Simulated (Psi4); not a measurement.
**Single-point calculation, with input and output: SnCl2**

- system: SnCl2
- method: LCCSD/LANL2DZ, RHF, core potentials LANL2DZ (Psi4 1.11)

The geometry comes from this level: PBE0-D4/def2-TZVP.

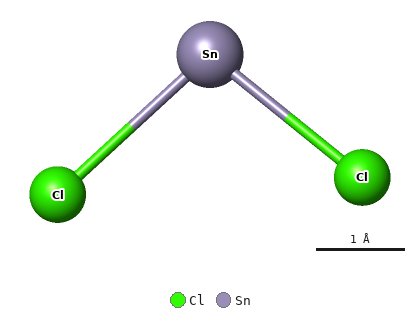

Fig. 1: The input geometry (ball-and-stick view, seen at a tilt). Sticks mark near contacts. Bond lengths as drawn: Cl–Sn 2.36 Å.

**Key numbers**

- outcome: converged
- total energy: −32.875685 hartree
- SCF energy: −32.762925 hartree
- MP2 energy: −32.856740 hartree
- correlation energy: −0.112759 hartree
- basis functions: 24
- HOMO of the SCF reference: −10.50 eV
- LUMO of the SCF reference: −0.96 eV
- hardware: 1 thread of Intel Xeon (Granite Rapids), 64 GiB of memory available, shared host
- wall time: 4.2 s
- peak memory: 0.19 GiB

**Input (run.py)**
```python
import psi4

psi4.set_memory(1600000000)
psi4.set_num_threads(1)
psi4.set_output_file('output.dat', False)

mol = psi4.geometry("""
0 1
Cl     1.154200     1.220700     0.756000
Sn    -0.796900     0.518900    -0.376600
Cl    -0.368200    -1.804500    -0.392600
no_reorient
no_com
""")

options = {'basis': 'LANL2DZ', 'scf_type': 'df', 'num_frozen_docc': 0}
psi4.set_options(options)

energy_value, wavefunction = psi4.energy("lccsd", return_wfn=True)
print('E =', round(energy_value, 9))
```

Launched with:
```bash
python run.py
```

**Output**
```
Psi4 1.11 release

   => Loading Basis Set <=

    Name: LANL2DZ
    Role: ORBITAL
    Keyword: BASIS

    !!!  WARNING: ECP capability is in beta. Please check occupations closely.  !!!

         ---------------------------------------------------------
                                   SCF
                              RHF Reference
                        1 Threads,   1525 MiB Core
         ---------------------------------------------------------

  ==> Geometry <==

    Molecular point group: c1
    Full point group: C1

    Geometry (in Angstrom), charge = 0, multiplicity = 1:

       Center              X                  Y                   Z               Mass
    ------------   -----------------  -----------------  -----------------  -----------------
         CL           1.154200000000     1.220700000000     0.756000000000    34.968852682000
         SN          -0.796900000000     0.518900000000    -0.376600000000   119.902201630000
         CL          -0.368200000000    -1.804500000000    -0.392600000000    34.968852682000

  Running in c1 symmetry.

  Rotational constants: A =      0.11676  B =      0.07535  C =      0.04580 [cm^-1]
  Rotational constants: A =   3500.44270  B =   2258.84760  C =   1372.90642 [MHz]
  Nuclear repulsion =   19.793344806590941

  Charge       = 0
  Multiplicity = 1
  Electrons    = 18
  Nalpha       = 9
  Nbeta        = 9

  ==> Algorithm <==

  SCF Algorithm Type is DF.
  DIIS enabled.
  MOM disabled.
  Fractional occupation disabled.
  Guess Type is SAD.
  Energy threshold   = 1.00e-08
  Density threshold  = 1.00e-08
  Integral threshold = 1.00e-12

  ==> Primary Basis <==

  Basis Set: LANL2DZ
    Blend: LANL2DZ
    Number of shells: 12
    Number of basis functions: 24
    Number of Cartesian functions: 24
    Spherical Harmonics?: false
    Max angular momentum: 1

  Core potential: LANL2DZ
    Number of shells: 10
    Number of ECP primitives: 52
    Number of ECP core electrons: 66
    Max angular momentum: 3

   => Loading Basis Set <=

    Name: (LANL2DZ AUX)
    Role: JKFIT
    Keyword: DF_BASIS_SCF

  ==> Integral Setup <==

  DFHelper Memory: AOs need 0.006 GiB; user supplied 1.118 GiB.
  SCF_SUBTYPE=INCORE selected. In-core MEM_DF algorithm will be used.
  Using in-core AOs.

  ==> MemDFJK: Density-Fitted J/K Matrices <==

    J tasked:                   Yes
    K tasked:                   Yes
    wK tasked:                   No
    Memory [MiB]:              1144
    Algorithm:                 Core
    Schwarz Cutoff:           1E-12
    Mask sparsity (%):       0.0000
    Fitting Condition:        1E-10

   => Auxiliary Basis Set <=

  Basis Set: (LANL2DZ AUX)
    Blend: DEF2-UNIVERSAL-JKFIT
    Number of shells: 122
    Number of basis functions: 619
    Number of Cartesian functions: 619
    Spherical Harmonics?: false
    Max angular momentum: 5

  Minimum eigenvalue in the overlap matrix is 6.6594595674E-02.
  Reciprocal condition number of the overlap matrix is 2.2977651890E-02.
    Using symmetric orthogonalization.

  ==> Pre-Iterations <==

  SCF Guess: Superposition of Atomic Densities via on-the-fly atomic UHF (no occupation information).

   -------------------------
    Irrep   Nso     Nmo
   -------------------------
     A         24      24
   -------------------------
    Total      24      24
   -------------------------

  ==> Iterations <==

                           Total Energy        Delta E     RMS |[F,P]|

   @DF-RHF iter SAD:   -29.37793012297089   -2.93779e+01   0.00000e+00
   @DF-RHF iter   1:   -32.66615902066334   -3.28823e+00   1.44265e-02 DIIS/ADIIS
   @DF-RHF iter   2:   -32.75255687424566   -8.63979e-02   5.06238e-03 DIIS/ADIIS
   @DF-RHF iter   3:   -32.76250505550682   -9.94818e-03   5.76991e-04 DIIS/ADIIS
   @DF-RHF iter   4:   -32.76289130843531   -3.86253e-04   1.30856e-04 DIIS/ADIIS
   @DF-RHF iter   5:   -32.76292365567139   -3.23472e-05   3.01321e-05 DIIS
   @DF-RHF iter   6:   -32.76292535855303   -1.70288e-06   6.47584e-06 DIIS
   @DF-RHF iter   7:   -32.76292542144964   -6.28966e-08   1.78959e-06 DIIS
   @DF-RHF iter   8:   -32.76292542593914   -4.48951e-09   5.66771e-07 DIIS
   @DF-RHF iter   9:   -32.76292542655403   -6.14882e-10   1.23823e-07 DIIS
   @DF-RHF iter  10:   -32.76292542659029   -3.62661e-11   3.21562e-08 DIIS
   @DF-RHF iter  11:   -32.76292542659273   -2.43716e-12   4.42371e-09 DIIS
  Energy and wave function converged.

  ==> Post-Iterations <==

    Orbital Energies [Eh]
    ---------------------

    Doubly Occupied:

       1A     -1.076332     2A     -1.055130     3A     -0.629322
       4A     -0.499787     5A     -0.481781     6A     -0.474847
       7A     -0.453808     8A     -0.444937     9A     -0.385978

    Virtual:

      10A     -0.035346    11A      0.055508    12A      0.073927
      13A      0.292322    14A      0.313859    15A      0.320932
      16A      0.868950    17A      0.908420    18A      0.932777
      19A      0.968684    20A      0.972327    21A      1.020206
      22A      5.985346    23A      6.087035    24A     12.168478

    Final Occupation by Irrep:
              A
    DOCC [     9 ]
    NA   [     9 ]
    NB   [     9 ]

  @DF-RHF Final Energy:   -32.76292542659273

   => Energetics <=

    Nuclear Repulsion Energy =             19.7933448065909410
    One-Electron Energy =                 -94.1086974994099705
    Two-Electron Energy =                  41.5524272662263030
    Total Energy =                        -32.7629254265927301

Computation Completed

Properties will be evaluated at   0.000000,   0.000000,   0.000000 [a0]

Properties computed using the SCF density matrix

 Multipole Moments:

 ------------------------------------------------------------------------------------
     Multipole            Electronic (a.u.)      Nuclear  (a.u.)        Total (a.u.)
 ------------------------------------------------------------------------------------

 L = 1.  Multiply by 2.5417464519 to convert [e a0] to [Debye]
 Dipole X            :         -5.8637703            4.3735821           -1.4901881
 Dipole Y            :          4.8157024           -3.8002392            1.0154631
 Dipole Z            :         -2.6595919            1.9604019           -0.6991900
 Magnitude           :                                                    1.9340870

 ------------------------------------------------------------------------------------

	total time  =          1 seconds =       0.02 minutes
 MINTS: Wrapper to libmints.

   Calculation information:
      Number of threads:                 1
      Number of atoms:                   3
      Number of AO shells:              12
      Number of SO shells:              12
      Number of primitives:             18
      Number of atomic orbitals:        24
      Number of basis functions:        24

      Number of irreps:                  1
      Integral cutoff                 1.00e-12
      Number of functions per irrep: [  24 ]

 OEINTS: Overlap, kinetic, potential, dipole, and quadrupole integrals
         stored in file 35.

      Computing two-electron integrals...done
      Computed 43566 non-zero two-electron integrals.
        Stored in file 33.

        ==> Transform all two-electron integrals <==

	Presorting SO-basis two-electron integrals.
	Sorting File: SO Ints (nn|nn) nbuckets = 1
	Constructing frozen core operators
	Starting first half-transformation.
	Sorting half-transformed integrals.
	First half integral transformation complete.
	Starting second half-transformation.
	Two-electron integral transformation complete.

	total time  =          0 seconds =       0.00 minutes

        **********************************************************
        *                                                        *
        *                   CCSD Integral Sort                   *
        *                                                        *
        **********************************************************

        CC integral sort will use                      0.70 mb

        Number of (ab|cd) temporary files:                2
        Number of (ab|ci) temporary files:                3
        Starting temporary file number:                 270

        Initial sort........done.

        Sort (IJ|KL)........done.
        Sort (IJ|KA) 1/2....done.
        Sort (IJ|KA) 2/2....done.
        Sort (IA|JB)........done.
        Sort (IJ|AB)........done.
        Sort (IA|BC) 1/3....done.
        Sort (IA|BC) 2/3....done.
        Sort (IA|BC) 3/3....done.
        Sort (AB|CD) 1/2....done.
        Sort (AB|CD) 2/2....done.

	total time  =          1 seconds =       0.02 minutes

        *******************************************************
        *                                                     *
        *                       CEPA(0)                       *
        *        Coupled Electron Pair Approximation          *
        *                  (Linearized CCSD)                  *
        *                                                     *
        *                                                     *
        *******************************************************

  ==> Input parameters <==

        Freeze core orbitals?                  no
        Use frozen natural orbitals?           no
        r_convergence:                  1.000e-07
        e_convergence:                  1.000e-06
        Number of DIIS vectors:                 8
        Number of frozen core orbitals:         0
        Number of active occupied orbitals:     9
        Number of active virtual orbitals:     15
        Number of frozen virtual orbitals:      0

  ==> Memory <==

        available memory =                           1525.88 mb
        minimum memory requirements for QCISD =         0.42 mb
        (T) algorithm:                                  0.39 mb (low-memory)
        memory requirements for QCISD(T) =              0.39 mb

  ==> Define tiling <==

        v(ab,cd) diagrams will be evaluated in   1 blocks.
        v(ab,ci) diagrams will be evaluated in   1 blocks over ov2.
        v(ab,ci) diagrams will be evaluated in   1 blocks over ov.

  Allocate cpu memory (     0.66 mb).....done.
  Initialize cpu memory..................done.

  Begin CEPA(0) iterations

   Iter  DIIS          Energy       d(Energy)          |d(T)|     time
      0   0 1   -0.0938142375   -0.0938142375    0.2034970267        0
      1   1 1   -0.1045720106   -0.0107577731    0.0646581306        0
      2   2 1   -0.1110844594   -0.0065124488    0.0263292271        0
      3   3 1   -0.1124086550   -0.0013241956    0.0126333870        0
      4   4 1   -0.1127064184   -0.0002977634    0.0041503959        0
      5   5 1   -0.1127533187   -0.0000469003    0.0013839991        0
      6   6 1   -0.1127585511   -0.0000052324    0.0005300554        0
      7   7 1   -0.1127593355   -0.0000007843    0.0001701992        0
      8   8 1   -0.1127594179   -0.0000000824    0.0000502493        0
      9   8 2   -0.1127594246   -0.0000000067    0.0000153730        0
     10   8 3   -0.1127594252   -0.0000000006    0.0000049245        0
     11   8 4   -0.1127594253   -0.0000000001    0.0000015807        0
     12   8 5   -0.1127594253   -0.0000000000    0.0000003998        0
     13   8 6   -0.1127594253   -0.0000000000    0.0000001540        0
     14   8 7   -0.1127594253   -0.0000000000    0.0000000677        0

  CEPA(0) iterations converged!

  CEPA(0) variational energy:      -0.112759425281
  CEPA(0) transition energy:       -0.112759426559

        OS SCS-MP2 correlation energy:          -0.089565543024
        SS SCS-MP2 correlation energy:          -0.006392094998
        SCS-MP2 correlation energy:             -0.095957638022
      * SCS-MP2 total energy:                  -32.858883064615

        OS MP2 correlation energy:              -0.074637952520
        SS MP2 correlation energy:              -0.019176284995
        MP2 correlation energy:                 -0.093814237515
      * MP2 total energy:                      -32.856739664107

        OS CEPA(0) correlation energy:          -0.093611882512
        SS CEPA(0) correlation energy:          -0.019147544047
        CEPA(0) correlation energy:             -0.112759425281
      * CEPA(0) total energy:                  -32.875684851874

  Total time for CEPA(0) iterations:       0.02 s (user)
                                        0.16 s (system)
                                           0 s (total)

  Time per iteration:                   0.00 s (user)
                                        0.01 s (system)
                                        0.00 s (total)

	total time  =          0 seconds =       0.00 minutes
```

**Standard output**
```
E = -32.875684852
```

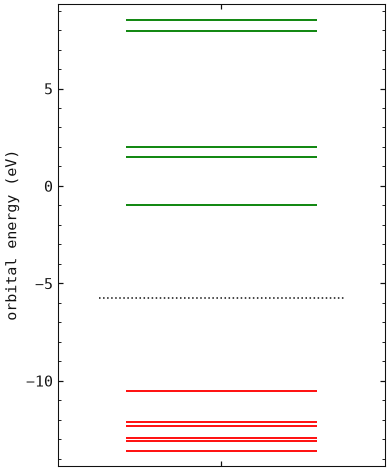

Fig. 2: Orbital energies near the frontier (SCF reference); the dotted line parts filled from empty levels, and levels within 0.02 eV of each other stand side by side. Highest filled −10.50 eV, lowest empty −0.96 eV, 9.54 eV apart.
